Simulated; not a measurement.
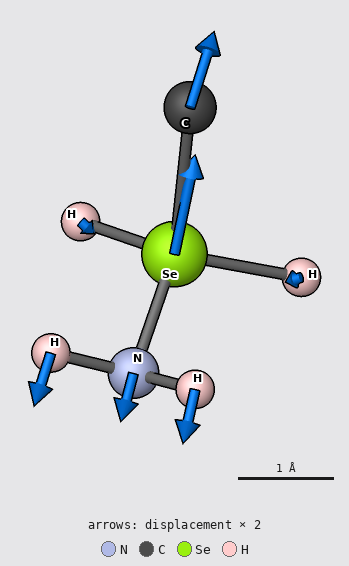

This is a relaxation of CH₄NSe (charge −1). The starting structure is drawn; blue arrows show the displacements, magnified 2 times. The two geometries are superimposed by the best rigid fit.

The picture is a ball-and-stick view, seen from a free direction.

It is one of the separated reactants of a reaction.

Computed with RKS PBE-D4/def2-SVPD.

Input file:
```yaml
crystal:
  periodic: [false, false, false]
  atoms:
    - {symbol: N, position_ang: [-0.710762, 0.303802, -0.645913]}
    - {symbol: C, position_ang: [0.565877, -1.406065, 1.343941]}
    - {symbol: Se, position_ang: [0.495849, 0.177515, 0.173080]}
    - {symbol: H, position_ang: [-1.495448, 0.259331, 0.000013]}
    - {symbol: H, position_ang: [-0.793247, -0.568802, -1.162338]}
    - {symbol: H, position_ang: [0.611854, 1.418948, 1.024835]}
    - {symbol: H, position_ang: [1.686990, 0.150857, -0.754589]}
basis:
  gaussian: {orbitals: def2-SVPD}
total_charge: -1
hamiltonian: {xc: pbe, dispersion: d4}
relax: {f_tol: 0.03, max_steps: 250}
```

Command:
```bash
dft run in.yaml --threads 2 --pin off --events-out ev --progress --plain --max-ram 4352MiB
```

### Describe the change and its energy.

The atom that moves furthest after the best rigid fit is Se3 (0.55 Å). By element the largest moves are Se 0.55 Å, C 0.45 Å, H 0.30 Å, N 0.27 Å. Some distances before and after: N1–Se3 1.464 → 2.194 Å, Se3–H4 2.000 → 2.592 Å, C2–Se3 1.971 → 1.720 Å, Se3–H6 1.510 → 1.616 Å. Among the angles between lasting bonds that change: N1–Se3–H6 107.9° → 81.6°, C2–Se3–H6 108.8° → 128.1°, H6–Se3–H7 107.5° → 88.9°. After 9 geometry steps the energy has fallen by 141.7 kcal/mol. Largest force component: 19 eV/Å at the start, 0.007 eV/Å at the end.

Run time: the run behind this (7 atoms in its input) needed 22 s of wall time on 2 threads of Arm Neoverse V1. The host was shared, so the time is rough. The program was a development build.
